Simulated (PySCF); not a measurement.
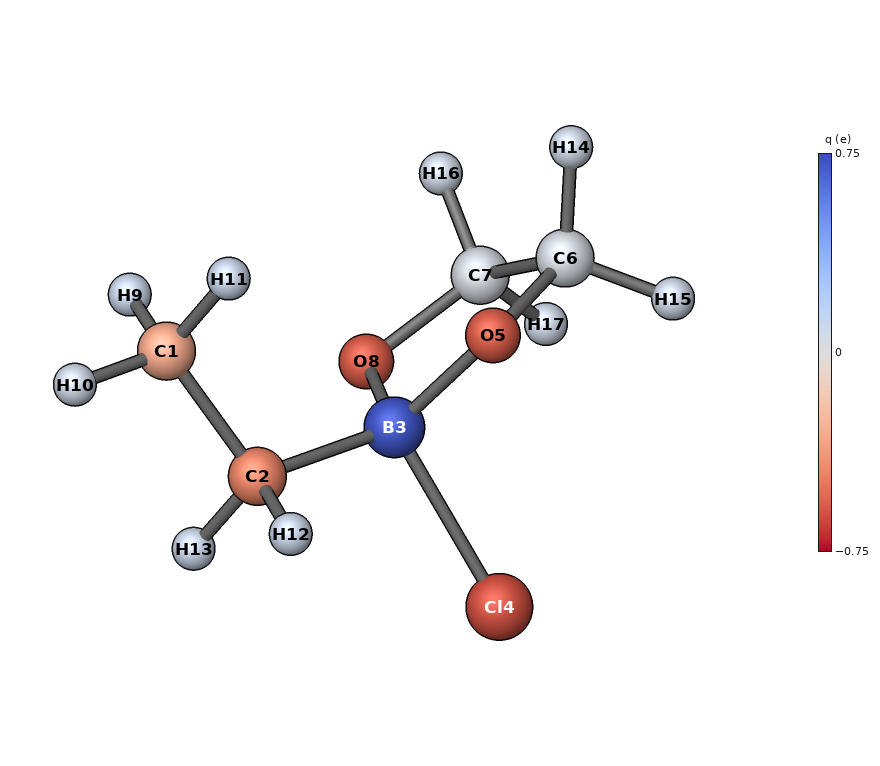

Atoms are coloured by their Mulliken charges. The species has charge −1 and is a spin singlet. The geometry was computed by an optimisation with GFN2-xTB. No frequency run is at hand to confirm it as a minimum. Properties computed with PBE0/pcSseg-1, gas phase (PySCF 2.14.0).

Which atom carries the highest charge (most positive or least negative)?

B3 (0.71 e).

And the lowest?

Cl4 (−0.59 e).

List the Mulliken charges.

```tsv
atom	value (e)
C1	−0.30
C2	−0.43
B3	0.71
Cl4	−0.59
O5	−0.56
C6	0.03
C7	0.04
O8	−0.56
H9	0.09
H10	0.06
H11	0.09
H12	0.09
H13	0.08
H14	0.06
H15	0.07
H16	0.06
H17	0.07
```

Mulliken values depend strongly on the basis set and can even reverse the polarity of a bond. The geometry is semi-empirical. Around B such bond lengths and angles can be off by a tenth of an ångström or more and by several degrees, and values that hang on the shape move with them.

The PBE0/pcSseg-1 NMR shielding run behind this (17 atoms in its input) took 29 s on one thread of Intel Xeon Platinum 8488C, with a peak memory of 0.84 GiB. The host was shared with other jobs, which can slow a run.
